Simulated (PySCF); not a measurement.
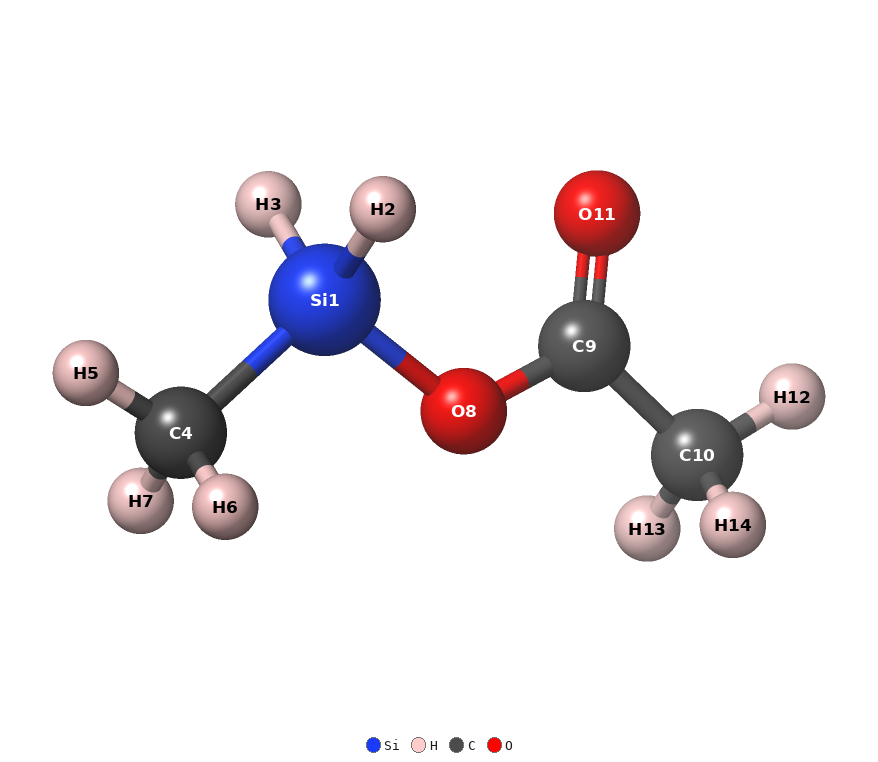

Computed geometry: PBE0-D3(BJ)/def2-SVP optimisation. No frequency run is at hand to confirm it as a minimum. Properties computed with B3LYP/pcJ-1 indirect spin-spin coupling, non-relativistic, gas phase (PySCF 2.14.0). Isotopes: 13C, 1H, 17O, 29Si.

Give the spin–spin coupling constants of these pairs, with the number of bonds between them: Si1/O8, Si1/H7, Si1/H6, Si1/C10.

```
    pair  bonds apart  J (Hz)
 Si1, O8            1   −31.4
 Si1, H7            2     9.1
 Si1, H6            2     9.1
Si1, C10            3    −2.0
```

Run time: the B3LYP/pcJ-1 indirect spin-spin coupling run behind this (14 atoms in its input) needed 51 s of wall time on one thread of Arm Neoverse V1, with a peak memory of 1 GiB. The host was shared with other jobs.
